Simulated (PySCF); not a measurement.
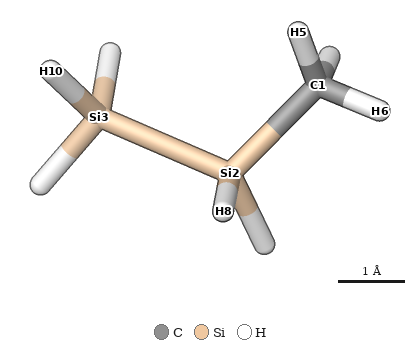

The input geometry (stick view, seen at a tilt; atoms are numbered from 1 in the order of the input). Bond lengths as drawn: C–H 1.09 Å, C–Si 1.90 Å, H–Si 1.47 Å and Si–Si 2.31 Å.

Geometry relaxation, with input and output: CH8Si2

- system: CH8Si2
- method: PBE0-D3(BJ)/def2-SVPD geometry optimisation, gas phase (PySCF 2.14.0)

## Input
```
{"job": {"xc": "PBE0", "basis": "def2-SVPD", "d3": "d3bj", "grid": 2, "kind": "geom"}, "charge": 0, "multiplicity": 1}
C     -1.065523    -1.326943     0.291873
Si    -0.081803    -0.167059    -0.850059
Si     1.088960     1.399445     0.381349
H     -0.406424    -1.868102     0.965782
H     -1.771934    -0.771122     0.902836
H     -1.630665    -2.061954    -0.274265
H      0.787763    -1.011008    -1.685484
H     -1.043226     0.451187    -1.777303
H      2.190492     1.995574    -0.379373
H      0.247261     2.515969     0.823236
H      1.685099     0.844013     1.601406
```

The first line tells a small driver script what to run in PySCF; the rest is the geometry in Å.

Machine: 1 CPU thread, shared host.

Run as:
```bash
OMP_NUM_THREADS=1 python <driver script> task.json out
```

## Output
```
step   0  E = -621.39347504  max force = 0.014363
step   1  E = -621.39684410  max force = 0.001842
step   2  E = -621.39694151  max force = 0.001012
step   3  E = -621.39697744  max force = 0.000213
step   4  E = -621.39700710  max force = 0.000772
step   5  E = -621.39707990  max force = 0.001707
step   6  E = -621.39715426  max force = 0.001822
step   7  E = -621.39720716  max force = 0.000957
step   8  E = -621.39722474  max force = 0.000257
step   9  E = -621.39722738  max force = 0.000189
optimisation converged
```

## Trajectory as extended XYZ (Å, eV, eV/Å), 10 frames, from step=0 to step=9
```
11
Properties=species:S:1:pos:R:3:forces:R:3 step=0 energy=-16908.97772
C    -1.0655   -1.3269    0.2919    0.3229   0.4088  -0.1939
Si   -0.0818   -0.1671   -0.8501   -0.6104  -0.7386   0.3902
Si    1.0890    1.3995    0.3814    0.1166   0.1389  -0.0323
H    -0.4064   -1.8681    0.9658    0.3118  -0.2031   0.2756
H    -1.7719   -0.7711    0.9028   -0.2932   0.2651   0.2565
H    -1.6307   -2.0619   -0.2743   -0.2041  -0.2687  -0.3406
H     0.7878   -1.0110   -1.6855    0.4633  -0.1537  -0.2142
H    -1.0432    0.4512   -1.7773   -0.2268   0.3972  -0.2707
H     2.1905    1.9956   -0.3794    0.4202   0.1867  -0.4001
H     0.2473    2.5160    0.8232   -0.4738   0.3639   0.1094
H     1.6851    0.8440    1.6014    0.1736  -0.3967   0.4201
11
Properties=species:S:1:pos:R:3:forces:R:3 step=1 energy=-16909.06940
C    -1.1103   -1.3132    0.3298   -0.0210  -0.0629  -0.0050
Si   -0.1054   -0.2309   -0.8440    0.0366   0.0947  -0.0406
Si    1.1287    1.3913    0.3258   -0.0570  -0.0594   0.0515
H    -0.4527   -1.8572    1.0246    0.0030   0.0176  -0.0218
H    -1.8138   -0.7180    0.9312    0.0248   0.0246  -0.0341
H    -1.6948   -2.0567   -0.2346    0.0227   0.0277   0.0197
H     0.8475   -1.0636   -1.6472   -0.0471  -0.0286   0.0231
H    -1.0123    0.4760   -1.8060    0.0106  -0.0464   0.0015
H     2.2199    1.9873   -0.5040   -0.0186  -0.0093  -0.0182
H     0.2199    2.4914    0.7775    0.0268  -0.0009   0.0263
H     1.7438    0.7602    1.5370    0.0193   0.0430  -0.0024
11
Properties=species:S:1:pos:R:3:forces:R:3 step=2 energy=-16909.07205
C    -1.1086   -1.3107    0.3260   -0.0213  -0.0337   0.0084
Si   -0.1046   -0.2306   -0.8468    0.0277   0.0520  -0.0170
Si    1.1247    1.3881    0.3323   -0.0242  -0.0286   0.0206
H    -0.4502   -1.8503    1.0224    0.0018   0.0073  -0.0016
H    -1.8101   -0.7084    0.9214    0.0024   0.0100  -0.0045
H    -1.6926   -2.0550   -0.2355    0.0012   0.0035   0.0054
H     0.8416   -1.0735   -1.6445   -0.0061  -0.0139   0.0057
H    -1.0133    0.4665   -1.8117    0.0070  -0.0106  -0.0117
H     2.2074    1.9851   -0.5072   -0.0062   0.0044  -0.0165
H     0.2224    2.4890    0.7935    0.0060  -0.0026   0.0159
H     1.7539    0.7662    1.5401    0.0117   0.0122  -0.0045
11
Properties=species:S:1:pos:R:3:forces:R:3 step=3 energy=-16909.07303
C    -1.1103   -1.3090    0.3239   -0.0082   0.0070  -0.0045
Si   -0.1018   -0.2306   -0.8486   -0.0042  -0.0057   0.0094
Si    1.1224    1.3857    0.3368    0.0056   0.0030  -0.0032
H    -0.4532   -1.8442    1.0246    0.0013   0.0008   0.0060
H    -1.8119   -0.7009    0.9132   -0.0043  -0.0006   0.0054
H    -1.6933   -2.0552   -0.2352   -0.0042  -0.0050  -0.0018
H     0.8428   -1.0799   -1.6408    0.0097  -0.0019   0.0044
H    -1.0085    0.4602   -1.8193    0.0085   0.0065  -0.0110
H     2.1930    1.9897   -0.5139   -0.0064   0.0091  -0.0058
H     0.2224    2.4823    0.8119   -0.0054  -0.0055   0.0075
H     1.7690    0.7686    1.5374    0.0077  -0.0075  -0.0065
11
Properties=species:S:1:pos:R:3:forces:R:3 step=4 energy=-16909.07383
C    -1.1141   -1.3067    0.3223    0.0013   0.0319  -0.0106
Si   -0.0981   -0.2322   -0.8488   -0.0251  -0.0397   0.0211
Si    1.1215    1.3836    0.3399    0.0221   0.0226  -0.0172
H    -0.4605   -1.8372    1.0296   -0.0013  -0.0038   0.0073
H    -1.8176   -0.6934    0.9040   -0.0061  -0.0077   0.0077
H    -1.6951   -2.0553   -0.2353   -0.0040  -0.0077  -0.0044
H     0.8487   -1.0859   -1.6338    0.0154   0.0028   0.0057
H    -0.9992    0.4545   -1.8274    0.0090   0.0147  -0.0081
H     2.1749    2.0014   -0.5230   -0.0064   0.0114   0.0030
H     0.2199    2.4703    0.8341   -0.0108  -0.0073   0.0031
H     1.7901    0.7674    1.5284    0.0058  -0.0172  -0.0076
11
Properties=species:S:1:pos:R:3:forces:R:3 step=5 energy=-16909.07581
C    -1.1275   -1.2990    0.3181    0.0192   0.0711  -0.0142
Si   -0.0867   -0.2393   -0.8470   -0.0534  -0.0878   0.0311
Si    1.1216    1.3790    0.3457    0.0425   0.0532  -0.0386
H    -0.4869   -1.8175    1.0460   -0.0064  -0.0130   0.0066
H    -1.8381   -0.6725    0.8769   -0.0088  -0.0184   0.0089
H    -1.7011   -2.0548   -0.2369   -0.0015  -0.0113  -0.0092
H     0.8699   -1.1037   -1.6085    0.0192   0.0065   0.0087
H    -0.9675    0.4393   -1.8494    0.0080   0.0247  -0.0006
H     2.1194    2.0453   -0.5478   -0.0039   0.0138   0.0191
H     0.2110    2.4285    0.9001   -0.0179  -0.0097  -0.0035
H     1.8565    0.7611    1.4930    0.0029  -0.0291  -0.0084
11
Properties=species:S:1:pos:R:3:forces:R:3 step=6 energy=-16909.07784
C    -1.1445   -1.2889    0.3135    0.0267   0.0801  -0.0062
Si   -0.0728   -0.2500   -0.8426   -0.0517  -0.0937   0.0231
Si    1.1245    1.3756    0.3491    0.0409   0.0604  -0.0428
H    -0.5231   -1.7953    1.0662   -0.0086  -0.0173   0.0028
H    -1.8653   -0.6496    0.8445   -0.0087  -0.0211   0.0061
H    -1.7080   -2.0527   -0.2406    0.0019  -0.0108  -0.0117
H     0.8966   -1.1264   -1.5740    0.0128   0.0042   0.0095
H    -0.9265    0.4223   -1.8725    0.0035   0.0231   0.0054
H     2.0503    2.1063   -0.5714    0.0005   0.0119   0.0265
H     0.2019    2.3713    0.9778   -0.0179  -0.0088  -0.0056
H     1.9374    0.7540    1.4402    0.0007  -0.0280  -0.0070
11
Properties=species:S:1:pos:R:3:forces:R:3 step=7 energy=-16909.07928
C    -1.1570   -1.2805    0.3109    0.0169   0.0492   0.0079
Si   -0.0628   -0.2594   -0.8380   -0.0208  -0.0474   0.0031
Si    1.1288    1.3756    0.3479    0.0199   0.0338  -0.0257
H    -0.5521   -1.7815    1.0807   -0.0058  -0.0124  -0.0020
H    -1.8869   -0.6355    0.8222   -0.0048  -0.0134   0.0008
H    -1.7116   -2.0496   -0.2454    0.0037  -0.0053  -0.0092
H     0.9158   -1.1450   -1.5460    0.0010  -0.0014   0.0065
H    -0.8960    0.4109   -1.8862   -0.0019   0.0093   0.0057
H     2.0012    2.1580   -0.5816    0.0025   0.0064   0.0187
H     0.1960    2.3251    1.0315   -0.0099  -0.0050  -0.0032
H     1.9951    0.7486    1.3942   -0.0008  -0.0138  -0.0025
11
Properties=species:S:1:pos:R:3:forces:R:3 step=8 energy=-16909.07975
C    -1.1588   -1.2775    0.3114    0.0031   0.0123   0.0132
Si   -0.0607   -0.2623   -0.8370    0.0045   0.0003  -0.0078
Si    1.1311    1.3778    0.3447    0.0016   0.0025  -0.0068
H    -0.5587   -1.7809    1.0836   -0.0015  -0.0044  -0.0034
H    -1.8921   -0.6343    0.8197   -0.0009  -0.0040  -0.0021
H    -1.7103   -2.0470   -0.2481    0.0025   0.0000  -0.0040
H     0.9185   -1.1515   -1.5394   -0.0043  -0.0038   0.0025
H    -0.8908    0.4090   -1.8873   -0.0028  -0.0021   0.0021
H     1.9956    2.1753   -0.5785    0.0013   0.0024   0.0058
H     0.1922    2.3133    1.0393   -0.0027  -0.0019  -0.0001
H     2.0046    0.7447    1.3817   -0.0009  -0.0013   0.0006
11
Properties=species:S:1:pos:R:3:forces:R:3 step=9 energy=-16909.07983
C    -1.1571   -1.2768    0.3122   -0.0011  -0.0006   0.0087
Si   -0.0609   -0.2620   -0.8380    0.0075   0.0097  -0.0065
Si    1.1313    1.3785    0.3433   -0.0020  -0.0045  -0.0005
H    -0.5565   -1.7823    1.0825    0.0003  -0.0008  -0.0022
H    -1.8906   -0.6352    0.8221    0.0002  -0.0002  -0.0014
H    -1.7086   -2.0454   -0.2486    0.0008   0.0009  -0.0012
H     0.9164   -1.1527   -1.5411   -0.0032  -0.0027   0.0004
H    -0.8934    0.4092   -1.8864   -0.0012  -0.0035   0.0000
H     2.0006    2.1767   -0.5744    0.0002   0.0011   0.0011
H     0.1898    2.3136    1.0351   -0.0008  -0.0008   0.0008
H     1.9997    0.7431    1.3834   -0.0006   0.0015   0.0009
```

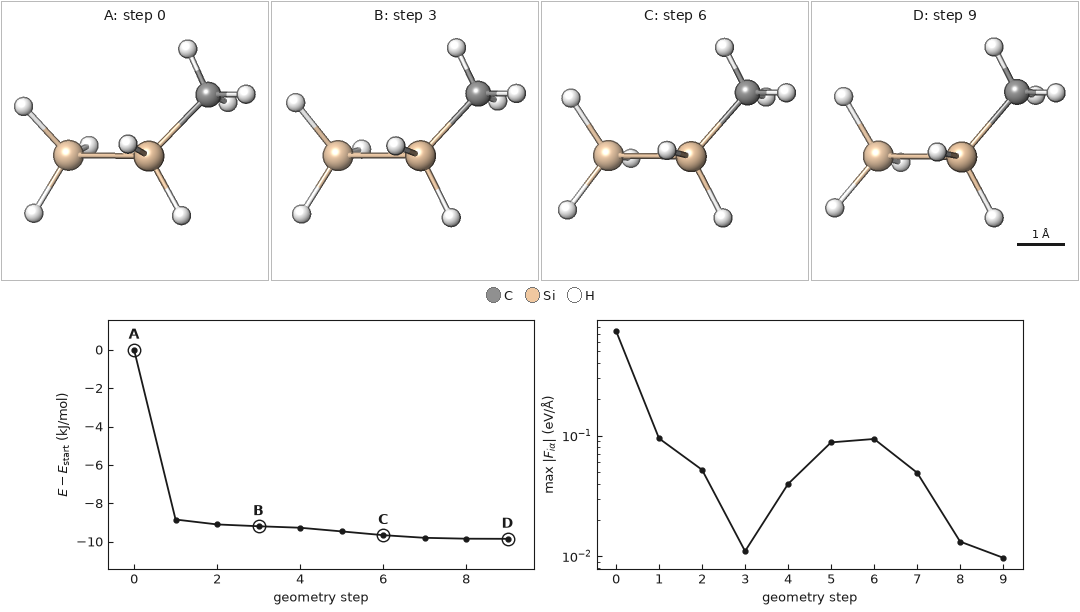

Frames of the relaxation (ball-and-stick view, seen at a tilt) above the curves, on which the letters mark them (steps are counted from 0).

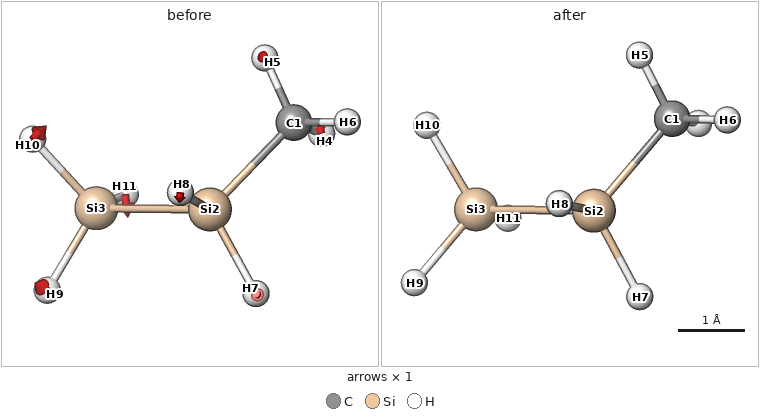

Before (left) and after (right) the relaxation, at one scale (ball-and-stick view, seen at a tilt). The red arrows give the displacements, at true length. The atom that moves furthest after the best rigid fit is H11 (0.37 Å). Largest moves by element: H 0.37 Å, C 0.08 Å, Si 0.07 Å. Distances before and after: Si2–Si3 2.311 → 2.347 Å, Si2–H7 1.472 → 1.498 Å, C1–Si2 1.902 → 1.885 Å, C1–H4 1.087 → 1.100 Å. Among the angles that change: Si3–Si2–H7 113.1° → 108.7°, Si3–Si2–H8 112.4° → 108.8°, C1–Si2–H7 107.3° → 110.2°. After 9 geometry steps the energy has fallen by 9.85 kJ/mol. The largest force component goes from 0.74 to 0.0097 eV/Å. (Atoms are counted from 1 in the order of the input.)

## Results in brief

```json
{"quantity": "outcome", "value": "converged"}
{"quantity": "total energy", "value": "−621.397227 hartree"}
{"quantity": "dipole moment", "value": "0.89 D"}
{"quantity": "point group", "value": "Cs"}
{"quantity": "wall time", "value": "50 s"}
{"quantity": "peak memory", "value": "0.54 GiB"}
```

Hardware used: one thread of Arm Neoverse V2. The machine was shared with other jobs.
